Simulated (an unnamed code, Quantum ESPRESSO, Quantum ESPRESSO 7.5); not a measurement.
**Band edges of honeycomb MgO, 1 layer under strain**

Wanted: deformation of the bands of honeycomb MgO, 1 layer, driven from Python.

Program: Quantum ESPRESSO 7.5. Level of theory: plane-wave DFT, PBE, GBRV ultrasoft pseudopotentials (geometry by the unnamed code with PAW datasets; geometry under PBE). Results are calculated unless marked as measured.

**1. Set-up**

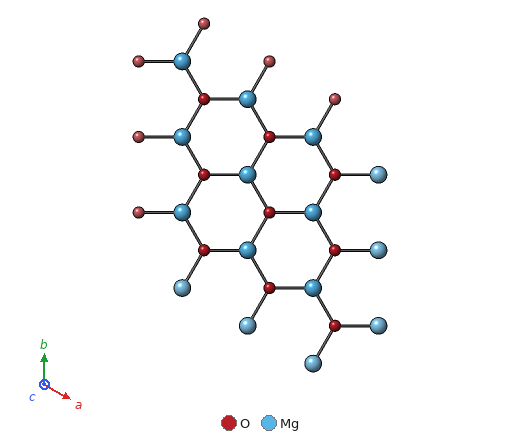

Start, viewed from above; oxygen red, magnesium blue. 3×3×1 cells are drawn. Some periodic images of atoms are drawn too.

The cell holds 2 atoms: 1 O and 1 Mg. Its edges and angles: a = 3.300 Å, b = 3.300 Å, c = 15.000 Å, α = 90.0°, β = 90.0°, γ = 120.0°. It derives from MgO. Vacuum lies along c.

This sheet is a model structure: its symmetry is held, and its stability is not tested here.

**2. Geometry from the unnamed code**

A relaxation in the unnamed code fixes the structure of this slab for the runs on it.

File input.yaml:

```yaml
crystal:
  lattice:
    - [3.3, 0.0, 0.0]
    - [-1.65, 2.8578838325, 0.0]
    - [0.0, 0.0, 15.0]
  atoms:
    - { symbol: O, position: [0.6666666667, 0.3333333333, 0.5] }
    - { symbol: Mg, position: [0.3333333333, 0.6666666667, 0.5] }
kpoints:
  mp_grid: { grid: [12, 12, 1] }
hamiltonian:
  xc: pbe
scf:
  occupations: { method: fermi_dirac, width: 0.05 }
  convergence: { dr2_threshold: 1.0e-08 }
efield:
  axis: 3
  dipole_correction: true
  ramp_position: 0.97
  ramp_width: 0.04
relax:
  f_tol: 0.01
  cell: { fix: [c, alpha, beta] }
output:
  write_potential: true
  write_density: true
  volumetric_format: npy
```

Launch:

```bash
$ dft run input.yaml --threads 2 --pin off --max-ram 4096MiB --backend cpu --events-out ev --progress --plain --runs-dir out
```

Numbers of over 12 decimals in the logs are rounded to 6 here.

The program printed:

```text
Warning: relax.cell: scf.convergence.dr2_threshold = 1e-8 eV is looser than the 2e-10 eV advised for a relaxation that steers and ends on the stress (1e-10 eV for each atom of the cell: 2). What an SCF threshold leaves in a stress goes as its square root, and in the free energy as the threshold itself, and one threshold admits the most on a small cell: [figures from the program's tests cut] Set scf.convergence.dr2_threshold to 2e-10 eV or tighter. The threshold is an SCF's pass mark: one that does not reach it within its budget of iterations ends unconverged, or closes short of it on a stop that the run arms, and scf.convergence.dr2_threshold's page says what that costs each kind of run
Engine: dft, aarch64-unknown-linux-gnu
Pseudopotentials: kind: paw
Pseudopotential: O, paw, valence charge 6, recommended cutoff 420 eV (normal), O.paw
Pseudopotential: Mg, paw, valence charge 10, recommended cutoff 420 eV (normal), Mg.paw
Functional definition: PBE
  parameter kappa = 0.804
  parameter beta = 0.066725
  exchange = pbe_x(kappa = kappa, mu = beta*pi^2/3)
  correlation = pbe_c(beta = beta)
Crystal: 2 atoms, lattice volume = 141.465 Å³
Basis set: ecut = 420 eV, 2823 PW (Γ), exchange–correlation on 48×48×216 points (8 copies of the dense FFT grid, shifted against one another)
Bands: 12, of which v1, the nominal top of the filled ones, is band 8 counted from 1 (7 counted from 0)
Symmetry: 6 space group operations
k-points: 19 of 144 (time reversal used)
Non-local potential: O, projectors of the file, l = 0: 2, l = 1: 2, l = 2: 1
Non-local potential: Mg, projectors of the file, l = 0: 3, l = 1: 2, l = 2: 1
PAW form: soft (Blöchl's): semilocal exchange-correlation on the pseudo side does not see the compensation charge
PAW one-centre angular grid: O, 110 points (default); XC on 64 Gauss nodes
PAW one-centre angular grid: Mg, 110 points (default); XC on 64 Gauss nodes
Initial density: superposition of atomic densities (neutral atoms: chi_scale 0, normalization atom), corrected by the library's trained network
Initial wavefunctions: pseudopotential atomic-orbital guess
Functional: x = pbe(κ = 0.804, μ = 0.219515), c = pbe(β = 0.066725)
SCF iter   1: F=—  HF=-2493.226297 eV  |F-HF|=—  |Δ(HF+E_count)|=         —  Δρ=1.06e-3  dr2=2.89e-3  ethr=1.77e-3  p=0.000 e·Å  D=2.99e-5 V/Å  ΔV_dip=-0.00 eV  dr2_dipole=6.67e-10  V_vac-E_F(+/−)=3.44/3.45 eV  ⟨swp⟩=5.8  Hψ=1371  notcnv=0
efield: sawtooth ramp at fractional position 0.9700 (set: `efield.ramp_position`, or a place that a band, a saddle search or an elastic batch's reference lends), width 0.0400; the density the first Hamiltonian is built on has a dipole p = 0.000 e·Å; the dipole correction subtracts the counter field D = 2.99e-5 V/Å, which shifts the + side's vacuum level by -0.00 eV against the − side's; the planar-averaged density in the ramp window peaks in size at 1.3e-5 e/Å³
preconditioner: auto → none  [insulator: Δε(μ)=3.390 eV  Ē_g=11.830 eV  σ=0.050 eV  W_gap=1.00  n_scr=8 (ndim 8)  ℏωp=8.8 eV  f_vac=0.743  D(μ)=0.00/eV (n_scr^D=0)  ε∞_Penn≈1.6]
SCF iter   2: F=—  HF=-2493.226547 eV  |F-HF|=—  |Δ(HF+E_count)|=   2.50e-4  Δρ=7.48e-4  dr2=7.99e-4  ethr=1.80e-5  p=0.000 e·Å  D=9.23e-6 V/Å  ΔV_dip=-0.00 eV  dr2_dipole=4.08e-12  V_vac-E_F(+/−)=3.63/3.63 eV  ⟨swp⟩=2.1  Hψ=570  notcnv=0
SCF iter   3: F=—  HF=-2493.227180 eV  |F-HF|=—  |Δ(HF+E_count)|=   6.33e-4  Δρ=5.29e-4  dr2=4.09e-4  ethr=5.00e-6  p=0.000 e·Å  D=7.33e-6 V/Å  ΔV_dip=-0.00 eV  dr2_dipole=2.22e-11  V_vac-E_F(+/−)=3.69/3.69 eV  ⟨swp⟩=2.1  Hψ=381  notcnv=0
SCF iter   4: F=—  HF=-2493.227569 eV  |F-HF|=—  |Δ(HF+E_count)|=   3.89e-4  Δρ=5.55e-5  dr2=4.50e-6  ethr=2.55e-6  p=0.000 e·Å  D=3.70e-6 V/Å  ΔV_dip=-0.00 eV  dr2_dipole=5.13e-12  V_vac-E_F(+/−)=3.77/3.77 eV  ⟨swp⟩=2.4  Hψ=369  notcnv=0
SCF iter   5: F=—  HF=-2493.227630 eV  |F-HF|=—  |Δ(HF+E_count)|=   6.13e-5  Δρ=1.65e-5  dr2=4.89e-7  ethr=2.81e-8  p=0.000 e·Å  D=1.55e-6 V/Å  ΔV_dip=-0.00 eV  dr2_dipole=9.88e-13  V_vac-E_F(+/−)=3.78/3.78 eV  ⟨swp⟩=2.0  Hψ=426  notcnv=0
SCF iter   6: F=—  HF=-2493.227632 eV  |F-HF|=—  |Δ(HF+E_count)|=   2.39e-6  Δρ=4.77e-6  dr2=1.71e-8  ethr=3.06e-9  p=0.000 e·Å  D=3.08e-6 V/Å  ΔV_dip=-0.00 eV  dr2_dipole=2.32e-12  V_vac-E_F(+/−)=3.78/3.78 eV  ⟨swp⟩=2.0  Hψ=373  notcnv=0
SCF iter   7: F=-2493.227632 eV  HF=-2493.227632 eV  |F-HF|=8.20e-10  |Δ(HF+E_count)|=   1.34e-8  Δρ=1.24e-6  dr2=9.14e-10  ethr=6.25e-11  p=0.000 e·Å  D=8.33e-7 V/Å  ΔV_dip=-0.00 eV  dr2_dipole=4.70e-12  V_vac-E_F(+/−)=3.78/3.78 eV  ⟨swp⟩=7.5  Hψ=1177  notcnv=0
SCF 1 converged in 7 iterations: F = -2493.227632 eV  dr2 = 9.14e-10
  greatest PAW one-centre occupation: 1.000 electrons in one spin orbital (limit 2), on the Mg atom at site 1 (counted from 0), in its partial waves of l = 1
relax step   1: F+E_penalty+E_count = -2493.22763228 eV  Δ(F+E_penalty+E_count) = +0.000e0 eV  max|allowed force component| = 5.852e-6 eV/Å  Δτ_max = 0.0000 Å  P = +0.026 GPa  Ω = 141.465 Å³  fix = [c, alpha, beta]  reactions: c +0.000 GPa  (7 SCF iters, accepted)
Initial density: handed on by an earlier stage of this run
Initial wavefunctions: pseudopotential atomic-orbital guess (no wavefunctions were taken with the density)
iter 1 solved again at ethr=8.23e-8 eV; its pass at ethr=3.10e-3 eV (dr2=1.32e-5 eV) is discarded
SCF iter   1: F=—  HF=-2493.227599 eV  |F-HF|=—  |Δ(HF+E_count)|=         —  Δρ=3.35e-6  dr2=3.62e-9  ethr=8.23e-8  p=0.000 e·Å  D=8.33e-7 V/Å  ΔV_dip=-0.00 eV  dr2_dipole=4.66e-12  V_vac-E_F(+/−)=3.78/3.78 eV  ⟨swp⟩=3.3  Hψ=2061  notcnv=0
efield: sawtooth ramp at fractional position 0.9700 (set: `efield.ramp_position`, or a place that a band, a saddle search or an elastic batch's reference lends), width 0.0400; the density the first Hamiltonian is built on has a dipole p = 0.000 e·Å; the dipole correction subtracts the counter field D = 8.33e-7 V/Å, which shifts the + side's vacuum level by -0.00 eV against the − side's; the planar-averaged density in the ramp window peaks in size at 3.6e-6 e/Å³
eigensolver tolerance schedule: the retry pair's looser diagonalisation over-reported the residual by 3635.30 of it (diagonalisation noise at 0.11 of the residual, at the tolerance the schedule requests for it); recorded, not acted on — ethr = c·dr2/N_el stays at c = 1.0e-1
preconditioner: auto → none  [insulator: Δε(μ)=3.379 eV  Ē_g=11.866 eV  σ=0.050 eV  W_gap=1.00  n_scr=8 (ndim 8)  ℏωp=8.8 eV  f_vac=0.746  D(μ)=0.00/eV (n_scr^D=0)  ε∞_Penn≈1.6]
SCF iter   2: F=—  HF=-2493.227632 eV  |F-HF|=—  |Δ(HF+E_count)|=   3.30e-5  Δρ=1.44e-6  dr2=7.00e-10  ethr=2.26e-11  p=0.000 e·Å  D=2.56e-6 V/Å  ΔV_dip=-0.00 eV  dr2_dipole=4.85e-13  V_vac-E_F(+/−)=3.78/3.78 eV  ⟨swp⟩=11.4  Hψ=1763  notcnv=0
SCF iter   3: F=-2493.227632 eV  HF=-2493.227632 eV  |F-HF|=3.50e-10  |Δ(HF+E_count)|=  3.36e-10  Δρ=8.62e-7  dr2=2.44e-10  ethr=4.37e-12  p=0.000 e·Å  D=2.14e-6 V/Å  ΔV_dip=-0.00 eV  dr2_dipole=1.45e-16  V_vac-E_F(+/−)=3.78/3.78 eV  ⟨swp⟩=4.3  Hψ=1109  notcnv=0
SCF 2 converged in 3 iterations: F = -2493.227632 eV  dr2 = 2.44e-10
relax step   2: F+E_penalty+E_count = -2493.22763228 eV  Δ(F+E_penalty+E_count) = -5.225e-10 eV  max|allowed force component| = 1.257e-6 eV/Å  Δτ_max = 0.0000 Å  P = +0.026 GPa  Ω = 141.465 Å³  fix = [c, alpha, beta]  reactions: c +0.000 GPa  stress off target by 3.88e-2 GPa on what of the cell is left free  SCF on the basis re-selected at this cell (its energy is not comparable with the rows above)  (3 SCF iters)
basis re-selected at this cell: Δ(F+E_penalty+E_count) = -5.225e-10 eV, ΔP = -0.000 GPa vs the last step (what re-selecting the basis moved, of the pressure what is left beyond the Pulay correction that the steps carried, after the strain that the cell walked since its last selection, with what the two solves' SCF thresholds leave and, on support functions, any second-order correction that the steps lacked; it is no  [...]
WARN: The output density's exchange-correlation potential varies sharply where the density is thin. Do not read a vacuum level from v_tot or v_xc, or from such a field of the output density. On a cell that repeats whose density bears no net charge and no dipole along the vacuum's axis use v_es (v_loc + v_h of the components); under efield.dipole_correction with no amplitude use v_es + v_field, which holds any externa [...]
SCF converged after 3 iterations
Free energy (F): -2493.227632 eV
Harris-Foulkes:  -2493.227632 eV  (|F-HF|=3.50e-10)
Internal energy: -2493.227632 eV  (E = F + TS)
E sigma→0 (E₀):  -2493.227632 eV
Fermi energy:    -2.030813 eV
Dipole field:    D = 0.000002 V/Å  (p = 0.000002 e·Å, saw-weighted, corrected)
Work function:   Φ+ = 3.7829 eV   Φ− = 3.7829 eV
Levels:          The Fermi level and band energies are counted from a zero that moves with the ramp; work functions are not
--- Per-component energies (eV) ---
  E_band       = -472.913628
  E_kinetic    = 252.336095
  E_local      = -6828.694692  (includes V_loc(G=0)·N_el)
  E_nonlocal   = 143.170791
  E_hartree    = 3077.477252
  E_xc         = -103.625557
  E_vxc        = -132.563609  (∫ρ·V_xc dr)
  E_paw        = -449.808401  (= ΣΔE_a)
  E_vpaw       = -62.118421  (= ΣTr[D̂ρ^β])
  E_aug_tail   = 0.002461  (compensation charges beyond the density's cutoff)
  E_efield     = 0.000000  (sawtooth field / dipole correction)
  E_vefield    = -0.000005  (∫n·V_field dr)
  E_ewald      = 1415.914418
  E_smearing   = -0.000000  (= −TS)
  E_closure    = -0.000000  (closes the sum)
  Σ components = -2493.227632   (vs F -2493.227632, Δ=0.00e0)
--- Forces (eV/Å), atoms counted from 1 ---
  atom   1  O      0.00000000     0.00000000     0.00000125
  atom   2  Mg     0.00000000    -0.00000000    -0.00000126
  max |Σ_I F_I| component: 4.94e-9 eV/Å
--- Stress (GPa, compression-positive) ---
        0.038765       0.000000       0.000000
        0.000000       0.038765      -0.000000
        0.000000      -0.000000       0.000029
  P = ⅓ Tr σ = 0.0259 GPa (0.259 kbar)
--- Band table (eV; the first three rows and the last of 19) ---
  k-point 0: bands = [... 4 lower, -19.1207, -4.7309, -4.1092, -4.1092, -0.4064, 1.2814, 1.8245, 3.4455]
  k-point 1: bands = [... 4 lower, -19.0926, -4.6808, -4.2993, -4.1248, -0.1939, 1.3795, 1.9634, 3.5410]
  k-point 2: bands = [... 4 lower, -19.0150, -4.7477, -4.5401, -4.1671, 0.3511, 1.6683, 2.3721, 3.8272]
  k-point 18: bands = [... 4 lower, -18.6298, -5.4451, -5.3703, -3.7854, 4.8714, 5.2137, 5.3703, 5.6660]
--- Relaxed structure (1 steps of the walk, 1 accepted, 1 SCFs on fresh bases) ---
  F+E_penalty+E_count = -2493.22763228 eV   max|allowed force component| = 1.257e-6 eV/Å   (the final SCF, on the basis selected at the relaxed cell)
  cell:  # Å, volume = 141.4652 Å³
    - [3.300000, 0.0, 0.0]
    - [-1.650000, 2.857884, 0.0]
    - [0.0, 0.0, 15.0]
  atoms:
    - { symbol: O, position: [0.666667, 0.333333, 0.5] }
    - { symbol: Mg, position: [0.333333, 0.666667, 0.5] }
```

The job ended after 2.7 s (2 threads of Arm Neoverse V2, shared host; peak memory 0.36 GiB).

Little changed from the start: no atom moved by 0.005 Å and no cell edge by 0.1 %.

Numbers from this step:

```
free energy                                                      : -2493.2276 eV
Fermi energy                                                     : -2.031 eV
gap by band count                                                : 3.379 eV
symmetry operations                                              : 6
dipole along the normal                                          : 1.69e-6 e·Å
vacuum level at the upper face over a Fermi level inside the gap : 3.783 eV
vacuum level at the lower face over a Fermi level inside the gap : 3.783 eV
```

(Continued in part 2 of 2.)

[Logs are printed without paths, hosts, clocks, repeated set-up lines and the standing remarks that a program may print on its own settings, such as how far it seeks lower states.]

[Hosts, paths, dates, database ids (printed as entryN), source tags and the programs' standing remarks are cut or masked in the printed files.]

[Maps of the electrostatic potential energy from the unnamed code leave out the sawtooth potential of an applied field or a dipole correction, so their vacuum need not be flat; planar profiles and work functions include it.]
